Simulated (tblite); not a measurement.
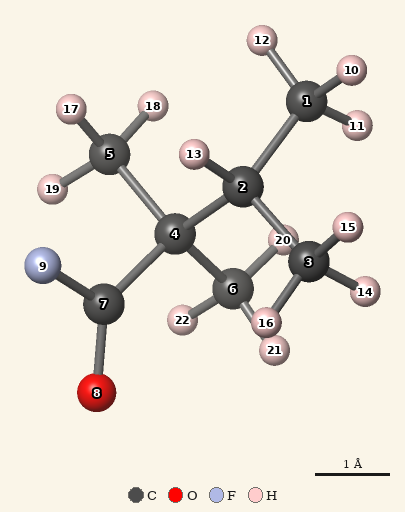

This is the input geometry for a relaxation of C$_{7}$H$_{13}$FO. The picture is a ball-and-stick view, seen from a free direction.

The calculation used tblite 0.8.0, GFN2-xTB geometry optimisation, gas phase.

```xyz
22

C    -1.4346   -1.2931    0.4254
C    -0.9180    0.1294    0.1498
C    -1.5474    0.6513   -1.1278
C     0.6461    0.2302    0.1429
C     1.2479   -0.3266    1.4660
C     1.2906   -0.5118   -1.0352
C     1.0290    1.7021    0.1051
O     1.6794    2.2565   -0.7652
F     0.6180    2.4679    1.1266
H    -2.5433   -1.2957    0.4359
H    -1.1180   -2.0002   -0.3423
H    -1.1242   -1.6668    1.4041
H    -1.2905    0.7619    0.9858
H    -1.3226    0.0167   -1.9935
H    -2.6506    0.6928   -1.0266
H    -1.2287    1.6740   -1.3463
H     0.7592    0.1145    2.3395
H     1.1568   -1.4197    1.5235
H     2.3155   -0.0790    1.5399
H     1.0598   -1.5771   -1.0227
H     0.9779   -0.0874   -1.9906
H     2.3874   -0.4206   -0.9950
```

Predict the outcome.

Answer. The energy falls by 0.171 eV in 52 geometry steps. The largest move after the best rigid fit is that of F9, 0.16 Å. By element the largest moves are F 0.16 Å, H 0.10 Å, C 0.08 Å, O 0.03 Å. Among the contacts that change: C7–O8 1.220 → 1.180 Å, C7–F9 1.341 → 1.371 Å, C1–H10 1.109 → 1.088 Å, C4–C5 1.557 → 1.538 Å. Among the angles between lasting bonds that change: C4–C7–F9 117.2° → 111.4°, C4–C7–O8 126.3° → 130.4°, H15–C3–H16 105.9° → 108.1°.

Final geometry:

```xyz
22

C    -1.4217   -1.3050    0.4078
C    -0.9113    0.1152    0.1768
C    -1.5293    0.6812   -1.1025
C     0.6392    0.2103    0.1480
C     1.2469   -0.2909    1.4694
C     1.2767   -0.5283   -1.0293
C     1.0102    1.6649    0.0406
O     1.6748    2.2275   -0.7555
F     0.4869    2.3922    1.0788
H    -2.5093   -1.2949    0.4133
H    -1.0986   -1.9735   -0.3856
H    -1.0866   -1.7015    1.3618
H    -1.2494    0.7309    1.0177
H    -1.3422    0.0241   -1.9480
H    -2.6061    0.7737   -0.9810
H    -1.1288    1.6660   -1.3333
H     0.7392    0.1520    2.3231
H     1.1651   -1.3722    1.5295
H     2.3020   -0.0286    1.5212
H     1.0032   -1.5790   -1.0146
H     0.9690   -0.0906   -1.9742
H     2.3597   -0.4542   -0.9648
```

The end point in the same view:

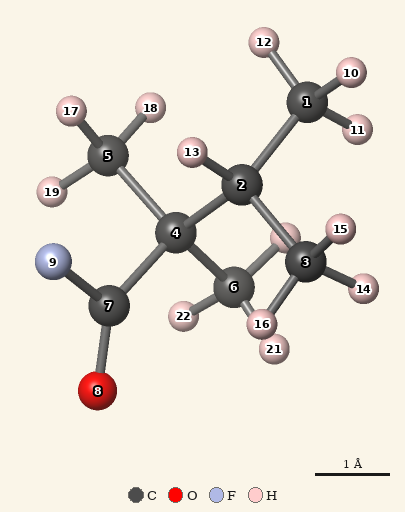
